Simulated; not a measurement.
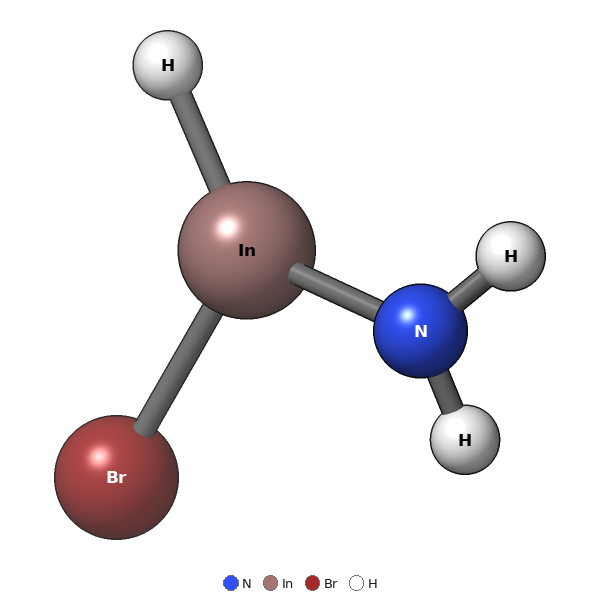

Computed geometry: PBE-D4/def2-SVP optimisation. No frequency run is at hand to confirm it as a minimum. Properties computed with RKS PBE-D4/def2-SVP, core potentials on In.

Q: Estimate the dipole moment.

A: 3.04 D.

Time and hardware: the run behind this (6 atoms in its input) took 20 s of wall time on 4 threads (processor not recorded). The program was a development build.
